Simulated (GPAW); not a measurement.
## Te2W (bilayer of trigonal-prismatic sheets, stacked parallel): G0W0 on several meshes in GPAW

How does the mesh move the gap of Te2W (bilayer of trigonal-prismatic sheets, stacked parallel)?

Method: LDA and many-body steps on it, plane waves, in GPAW 26.7.0.

## 1. The structure

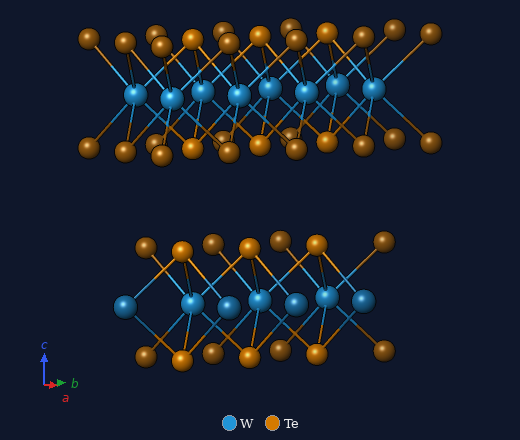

The cell as given, from the side, with the c axis up (tungsten blue, tellurium orange). 1×3×1 cells are drawn. Some periodic images of atoms are drawn too.

The cell holds 6 atoms: 2 W and 4 Te. Cell: a = 3.466 Å, b = 3.466 Å, c = 21.500 Å, α = 90.0°, β = 90.0°, γ = 120.0°. It derives from Te2W. Vacuum lies along c.

Structure file:

```xyz
6
Lattice="3.4660 0.0000 0.0000 -1.7330 3.0016 0.0000 0.0000 0.0000 21.5000" Properties=species:S:1:pos:R:3
W     0.0000    2.0011    7.2909
Te    1.7330    1.0005    9.0903
Te    1.7330    1.0005    5.4951
W     3.4660    0.0000   14.2080
Te    0.0000    2.0011   16.0049
Te    0.0000    2.0011   12.4108
```

The structure was relaxed with LDA. The runs that relaxed it are not among those shown. Spin-orbit coupling is left out unless a step names it.

## 2. Empty states on the mesh, 9×9×1 mesh, 373 bands

This step: GPAW 26.7.0; DFT, LDA, plane waves, PAW.

The sums over transitions need many empty states on a uniform mesh; this step solves for them.

run.py

```python
import json
import numpy as np
from gpaw.mpi import world
from gpaw import GPAW

calc = GPAW('gs.gpw').fixed_density(kpts={'size': (9, 9, 1), 'gamma': True},
    parallel={'domain': 1, 'band': 1},
    txt='nscf.txt')
calc.diagonalize_full_hamiltonian(nbands=373)
calc.write('full.gpw', mode='all')
res = {}
kpts = calc.get_ibz_k_points()
res['kpts'] = kpts
res['eigenvalues'] = [calc.get_eigenvalues(kpt=k) for k in range(len(kpts))]
res['n_electrons'] = calc.get_number_of_electrons()

if world.rank == 0:
    with open('result.json', 'w') as f:
        json.dump(res, f, default=lambda x: x.tolist())
```

The run is started by

```console
mpirun -n 8 gpaw python run.py
```

Numbers of over 12 decimals in the logs are rounded to 6 here.

Log:

```text
Diagonalizing LCAO Hamiltonian
Converting LCAO to pw mode
convergence criteria:
- Maximum integral of absolute [eigenst]ate change: 4e-08 eV^2 / valence electron
maximum number of iterations: 100

SCF iterations
|iter     |     time |      energy | eigst |  dens |
|iter:   1|  |             | +0.29 |       |
|iter:   2|  |             | -1.15 |       |
|iter:   3|  |             | -2.17 |       |
[...]
|iter:  28|  |             | -7.18 |       |
|iter:  29|  |             | -7.28 |       |
|iter:  30|  |             | -7.41c|       |
SCF steps: 30
  __  _  _
 | _ |_)|_||  |
 |__||  | ||/\| - 26.7.0

Input parameters:
  mode=PW(ecut=450.000000),
  convergence={'density': 1e-06, 'bands': -3},
  gpts=array([ 18,  18, 108]),
  kpts=MonkhorstPack(size=(9, 9, 1), gamma=True),
  maxiter=100,
  nbands=35,
  occupations=Occupations(name='fermi-dirac', width=0.001, fixmagmom=False),
  parallel={'domain': 1, 'band': 1},
  xc=XC(name='LDA')
Matrix size: 4761x4761
# Writing to full.gpw (mode='all')
  [... matrices ...]

timing:  # [seconds]
  Total: 355.624  # ━━━━━━━━━━━━━━━━━━━━━━━━━━━━━━━━━━━━━━━━━━━━━━━━━━━━━━━━━
```

The job ended after 6.4 min (8 MPI ranks of Arm Neoverse V1, shared host; peak memory 14 GiB; 45 min of CPU time).

This step gave:

```yaml
gap: 1.174 eV
k_of_the_valence_top: 0.3333, 0.3333, 0
k_of_the_conduction_bottom: 0.3333, 0.3333, 0
least_direct_gap: 1.174 eV
k_points_computed: 12
lowest_point_of_the_top_converged_band_above_the_valence_top: 70.2903 eV
```

On this mesh the gap is 1.174 eV.

## 3. 9×9×1

Now the one-shot GW correction: screening in the RPA, then the self-energy of the levels asked for.

This step: G0W0 on LDA, plane waves, PAW.

run.py

```python
import json
import numpy as np
from gpaw.mpi import world
from gpaw.response.g0w0 import G0W0

gw = G0W0('full.gpw',
    filename='gw',
    kpts=[0, 6],
    bands=(24, 28),
    ecut=48,
    nbands=168,
    truncation='2D',
    integrate_gamma='sphere',
    q0_correction=True,
    frequencies={'type': 'nonlinear', 'domega0': 0.15, 'omega2': 15.0},
    eta=0.1,
    nblocksmax=True)
gw.calculate()
res = {mode: {k: v for k, v in r.items() if k != 'sigma_eskwn'}
       for mode, r in gw.all_results.items()}

if world.rank == 0:
    with open('result.json', 'w') as f:
        json.dump(res, f, default=lambda x: x.tolist())
```

The run is started by

```console
mpirun -n 8 gpaw python run.py
```

Log:

```text
Using integrator: PointIntegrator
NonLinearFrequencyDescriptor(from 0.000 to 113.435 eV, 184 points)
Nonperiodic BCs:  [False False  True]
Using integrator: PointIntegrator
NonLinearFrequencyDescriptor(from 0.000 to 113.435 eV, 184 points)
Nonperiodic BCs:  [False False  True]
Applying analytical 2D correction to W:
    Evaluating Gamma point contribution to W on a 27x27x1 grid
  ___  _ _ _
 |   || | | |
 | | || | | |
 |__ ||_____|
 |___|

BZ k-points: Symmetries present (total): 6

  [... matrices ...]
81 k-points: 9 x 9 x 1 Monkhorst-Pack grid
12 k-points in the irreducible part of the Brillouin zone
       k-points in crystal coordinates                weights
   0:     0.00000000    0.00000000    0.00000000          1/81
   1:     0.11111111    0.00000000    0.00000000          6/81
   2:     0.22222222   -0.11111111    0.00000000          6/81
   3:     0.22222222    0.00000000    0.00000000          6/81
   4:     0.33333333   -0.11111111    0.00000000         12/81
   5:     0.33333333    0.00000000    0.00000000          6/81
   6:     0.33333333    0.33333333    0.00000000          2/81
   7:     0.44444444   -0.22222222    0.00000000          6/81
   8:     0.44444444   -0.11111111    0.00000000         12/81
   9:     0.44444444    0.00000000    0.00000000          6/81
          ...
  11:     0.44444444    0.44444444    0.00000000          6/81

Distributing spins, k-points and bands (1 x 2 x 4) over 1 process
Number of blocks: 8

Quasi particle states:
k-points (IBZ indices): [0, 6]
Band range: (24, 28)
  [... matrices ...]
Computational parameters:
Plane wave cut-off: 48 eV
Number of bands: 168
Coulomb cutoff: 2D
Broadening: 0.1 eV

fxc modes: GW
Kernel: RPA
Using full-frequency real axis integration
Summing all q:

Calculating screened Coulomb potential
2D Coulomb truncation
NonLinearFrequencyDescriptor(from 0.000 to 113.435 eV, 184 points)
Removing empty qpoint cache files...

Calculating chi0 body with:
    Ground state adapter containing:
    Number of spins: 1
    Number of kpoints: 81
    Number of irreducible kpoints: 12
    Number of completely occupied states: 26
    Number of partially occupied states: 26
    Occupied states memory: 13.88232421875 M / cpu

    Linear response parametrization:
    q_c: [0.0, 0.0, 0.0]
    Number of frequency points: 184
    Planewave cutoff: 48.0
    Number of bands: 168
    Number of planewaves: 139
    Broadening (eta): 0.1
    comm.size: 8
    kncomm.size: 1
    blockcomm.size: 8

    Memory estimate of potentially large arrays:
        chi0_wGG: 6.780746 M / cpu
Integrating chi0 body.

Symmetries of q_c:
    Direct symmetries (Uq -> q): 6
    Indirect symmetries (TUq -> q): 6
In total 12 allowed symmetries.

  [... matrices ...]
12 groups of equivalent kpoints. 85.185185% reduction.

Integral kind: spectral function
Integrating chi0 head and wings.

Symmetries of q_c:
    Direct symmetries (Uq -> q): 6
    Indirect symmetries (TUq -> q): 6
In total 12 allowed symmetries.

  [... matrices ...]
12 groups of equivalent kpoints. 85.185185% reduction.

Integral kind: spectral function wings

Calculating chi0 body with:
    Ground state adapter containing:
    Number of spins: 1
    Number of kpoints: 81
    Number of irreducible kpoints: 12
    Number of completely occupied states: 26
    Number of partially occupied states: 26
[... the further q-points ...]

Results:
f:      Occupation numbers
eps:     KS-eigenvalues [eV]
vxc:     KS vxc [eV]
exx:     Exact exchange [eV]
sigma:   Self-energies [eV]
dsigma:  Self-energy derivatives
Z:       Renormalization factors
qp:      QP-energies [eV]

k-point 0 (0): (0.000, 0.000, 0.000)                GW
band       f     eps     vxc     exx   sigma  dsigma       Z      qp
                                                                   GW
  24   1.000   2.935 -16.547 -17.406   1.433  -0.371   0.729   3.354
  25   1.000   3.761 -17.871 -18.209   1.102  -0.342   0.745   4.331
  26   0.000   7.019 -17.206 -12.676  -3.015  -0.351   0.740   8.140
  27   0.000   7.019 -17.206 -12.676  -3.015  -0.351   0.740   8.140

k-point 1 (6): (0.333, 0.333, 0.000)                GW
band       f     eps     vxc     exx   sigma  dsigma       Z      qp
                                                                   GW
  24   1.000   3.690 -17.488 -17.447   0.754  -0.358   0.736   4.275
  25   1.000   3.780 -17.657 -17.582   0.740  -0.358   0.737   4.381
  26   0.000   4.953 -19.330 -15.018  -2.725  -0.360   0.735   6.120
  27   0.000   5.012 -19.337 -15.051  -2.697  -0.361   0.735   6.179
```

Run time: 7.4 min. Hardware: 8 MPI ranks; peak memory 4.1 GiB; 52 min of CPU time.

This step gave:

```
G0W0 gap on the points computed              : 1.739 eV
least direct G0W0 gap on the computed points : 1.739 eV
Z at the valence top                         : 0.7366
Z at the conduction bottom                   : 0.7351
starting gap on the mesh                     : 1.174 eV
k of the valence top                         : 0.3333, 0.3333, 0
k of the conduction bottom                   : 0.3333, 0.3333, 0
```

The gap on the mesh goes from 1.17 eV to 1.74 eV, a correction of +0.57 eV.

## 4. Empty states on the mesh, 6×6×1 mesh, 178 bands

This step: DFT, LDA, plane waves, PAW.

run.py

```python
import json
import numpy as np
from gpaw.mpi import world
from gpaw import GPAW

calc = GPAW('gs.gpw').fixed_density(kpts={'size': (6, 6, 1), 'gamma': True},
    nbands=207,
    convergence={'bands': 178},
    update_fermi_level=True,
    txt='nscf.txt')
calc.write('full.gpw', mode='all')
res = {}
kpts = calc.get_ibz_k_points()
res['kpts'] = kpts
res['eigenvalues'] = [calc.get_eigenvalues(kpt=k) for k in range(len(kpts))]
res['n_electrons'] = calc.get_number_of_electrons()

if world.rank == 0:
    with open('result.json', 'w') as f:
        json.dump(res, f, default=lambda x: x.tolist())
```

The run is started by

```console
mpirun -n 8 gpaw python run.py
```

Log:

```text
Diagonalizing LCAO Hamiltonian
Converting LCAO to pw mode
convergence criteria:
- Maximum integral of absolute [eigenst]ate change: 4e-08 eV^2 / valence electron
maximum number of iterations: 100

SCF iterations
|iter     |     time |      energy | eigst |  dens |
|iter:   1|  |             | +3.87 |       |
|iter:   2|  |             | +2.68 |       |
|iter:   3|  |             | +1.61 |       |
[...]
|iter:  14|  |             | -7.10 |       |
|iter:  15|  |             | -7.39 |       |
|iter:  16|  |             | -7.89c|       |
SCF steps: 16
  __  _  _
 | _ |_)|_||  |
 |__||  | ||/\| - 26.7.0

Input parameters:
  mode=PW(ecut=450.000000),
  convergence={'bands': 178},
  gpts=array([ 18,  18, 108]),
  kpts=MonkhorstPack(size=(6, 6, 1), gamma=True),
  maxiter=100,
  nbands=207,
  occupations=Occupations(name='fermi-dirac', width=0.001, fixmagmom=False),
  parallel={},
  xc=XC(name='LDA')
# Writing to full.gpw (mode='all')
  [... matrices ...]

timing:  # [seconds]
  Total: 0.202  # ━━━━━━━━━━━━━━━━━━━━━━━━━━━━━━━━━━━━━━━━━━━━━━━━━━━━━━━━━━━
```

Run time: 96 s. Hardware: 8 MPI ranks; peak memory 1.7 GiB.

Numbers from this step:

```yaml
gap: 1.174 eV
k_of_the_valence_top: 0.3333, 0.3333, 0
k_of_the_conduction_bottom: 0.3333, 0.3333, 0
least_direct_gap: 1.174 eV
k_points_computed: 7
lowest_point_of_the_top_converged_band_above_the_valence_top: 39.30 eV
```

On this mesh the gap is 1.174 eV.

## 5. 6×6×1

This step: G0W0 on LDA, plane waves, PAW.

run.py

```python
import json
import numpy as np
from gpaw.mpi import world
from gpaw.response.g0w0 import G0W0

gw = G0W0('full.gpw',
    filename='gw',
    kpts=[0, 4],
    bands=(24, 28),
    ecut=48,
    nbands=168,
    truncation='2D',
    integrate_gamma='sphere',
    q0_correction=True,
    frequencies={'type': 'nonlinear', 'domega0': 0.15, 'omega2': 15.0},
    eta=0.1,
    nblocksmax=True)
gw.calculate()
res = {mode: {k: v for k, v in r.items() if k != 'sigma_eskwn'}
       for mode, r in gw.all_results.items()}

if world.rank == 0:
    with open('result.json', 'w') as f:
        json.dump(res, f, default=lambda x: x.tolist())
```

The run is started by

```console
mpirun -n 8 gpaw python run.py
```

Log:

```text
Using integrator: PointIntegrator
NonLinearFrequencyDescriptor(from 0.000 to 113.435 eV, 184 points)
Nonperiodic BCs:  [False False  True]
Using integrator: PointIntegrator
NonLinearFrequencyDescriptor(from 0.000 to 113.435 eV, 184 points)
Nonperiodic BCs:  [False False  True]
Applying analytical 2D correction to W:
    Evaluating Gamma point contribution to W on a 39x39x1 grid
  ___  _ _ _
 |   || | | |
 | | || | | |
 |__ ||_____|
 |___|

BZ k-points: Symmetries present (total): 6

  [... matrices ...]
36 k-points: 6 x 6 x 1 Monkhorst-Pack grid + [1/12,1/12,0.000000]
7 k-points in the irreducible part of the Brillouin zone
       k-points in crystal coordinates                weights
   0:     0.00000000    0.00000000    0.00000000          1/36
   1:     0.16666667    0.00000000    0.00000000          6/36
   2:     0.33333333   -0.16666667    0.00000000          6/36
   3:     0.33333333    0.00000000    0.00000000          6/36
   4:     0.33333333    0.33333333    0.00000000          2/36
   5:     0.50000000    0.33333333    0.00000000         12/36
   6:     0.50000000    0.50000000    0.00000000          3/36

Distributing spins, k-points and bands (1 x 2 x 4) over 1 process
Number of blocks: 8

Quasi particle states:
k-points (IBZ indices): [0, 4]
Band range: (24, 28)
  [... matrices ...]
Computational parameters:
Plane wave cut-off: 48 eV
Number of bands: 168
Coulomb cutoff: 2D
Broadening: 0.1 eV

fxc modes: GW
Kernel: RPA
Using full-frequency real axis integration
Summing all q:

Calculating screened Coulomb potential
2D Coulomb truncation
NonLinearFrequencyDescriptor(from 0.000 to 113.435 eV, 184 points)
Removing empty qpoint cache files...

Calculating chi0 body with:
    Ground state adapter containing:
    Number of spins: 1
    Number of kpoints: 36
[...]
q_c: [1.3877787807814457e-17, 1.3877787807814457e-17, 0.0]
    Number of frequency points: 184
    Planewave cutoff: 48.0
    Number of bands: 168
    Number of planewaves: 139
    Broadening (eta): 0.1
    comm.size: 8
    kncomm.size: 1
    blockcomm.size: 8

    Memory estimate of potentially large arrays:
        chi0_wGG: 6.780746 M / cpu
Integrating chi0 body.

Symmetries of q_c:
    Direct symmetries (Uq -> q): 6
    Indirect symmetries (TUq -> q): 6
In total 12 allowed symmetries.

  [... matrices ...]
7 groups of equivalent kpoints. 80.555556% reduction.

Integral kind: spectral function
Integrating chi0 head and wings.

Symmetries of q_c:
    Direct symmetries (Uq -> q): 6
    Indirect symmetries (TUq -> q): 6
In total 12 allowed symmetries.

  [... matrices ...]
7 groups of equivalent kpoints. 80.555556% reduction.

Integral kind: spectral function wings

Calculating chi0 body with:
    Ground state adapter containing:
    Number of spins: 1
    Number of kpoints: 36
    Number of irreducible kpoints: 7
    Number of completely occupied states: 26
    Number of partially occupied states: 26
[... the further q-points ...]

Results:
f:      Occupation numbers
eps:     KS-eigenvalues [eV]
vxc:     KS vxc [eV]
exx:     Exact exchange [eV]
sigma:   Self-energies [eV]
dsigma:  Self-energy derivatives
Z:       Renormalization factors
qp:      QP-energies [eV]

k-point 0 (0): (0.000, 0.000, 0.000)                GW
band       f     eps     vxc     exx   sigma  dsigma       Z      qp
                                                                   GW
  24   1.000   2.935 -16.547 -17.404   1.503  -0.380   0.724   3.403
  25   1.000   3.761 -17.871 -18.184   1.165  -0.349   0.741   4.393
  26   0.000   7.019 -17.206 -12.694  -3.097  -0.355   0.738   8.064
[...]
k-point 1 (4): (0.333, 0.333, 0.000)                GW
band       f     eps     vxc     exx   sigma  dsigma       Z      qp
                                                                   GW
[...]
26   0.000   4.953 -19.330 -14.942  -2.909  -0.374   0.728   6.030
  27   0.000   5.012 -19.337 -14.973  -2.887  -0.375   0.727   6.087
```

Run time: 2.6 min. Hardware: 8 MPI ranks; peak memory 3 GiB; 16 min of CPU time.

Numbers from this step:

| Property | Result |
| --- | --- |
| G0W0 gap on the points computed | 1.589 eV |
| least direct G0W0 gap on the computed points | 1.589 eV |
| Z at the valence top | 0.7321 |
| Z at the conduction bottom | 0.7279 |
| starting gap on the mesh | 1.174 eV |
| k of the valence top | 0.3333, 0.3333, 0 |
| k of the conduction bottom | 0.3333, 0.3333, 0 |

Against G0W0 in GPAW (9×9×1 mesh, 168 bands, screening to 48 eV, full frequency, Hilbert transform), the gap moves by −0.150 eV.

## 6. The runs together

Times are wall times on 8 MPI ranks of Arm Neoverse V1, shared host. The host was busy with other work, so they are no guide to cost.

```tsv
run	mesh	bands	screening cutoff (eV)	DFT gap (eV)	gap on the mesh (eV)	direct (eV)	time
9×9×1	9×9×1	168	48	1.174	1.739	1.739	7.4 min
6×6×1	6×6×1	168	48	1.174	1.589	1.589	2.6 min
```

## 7. Results

| Property | Result |
| --- | --- |
| 9×9×1 | 1.739 eV |
| 6×6×1 | 1.589 eV |
| known limits | not at the basis limit; no spin-orbit coupling |

In words: 6×6×1: −0.150 eV against 9×9×1. Bands and cutoff are finite, so the gap is not at the basis limit. The miss can reach some tenths of an eV and take either sign; the mesh is an error of its own. These stock PAW sets were not made for GW; the filled d or f shell of Te and W lies in the frozen core, which bears on start and correction. In the G0W0 runs levels were corrected at 2 k points alone, so a gap called «on the mesh» is the least over those, and an edge elsewhere would be missed. A denser mesh or path gives a starting gap of 1.12 eV: the GW mesh misses a band edge, so its gaps are not the fundamental one. The many-body steps are scalar-relativistic: spin-orbit coupling is not in them.

[Paths, hosts, dates, memory and timing lines, banners, echoed tables and standing remarks are left out of the program output.]

[Logs are printed without paths, hosts, clocks, repeated set-up lines and the standing remarks that a program may print on its own settings, such as how far it seeks lower states.]

[Runs of the session that timed out or met a known fault of the program may be left out.]

[Hosts, paths, dates, database ids (printed as entryN), source tags and the programs' standing remarks are cut or masked in the printed files.]
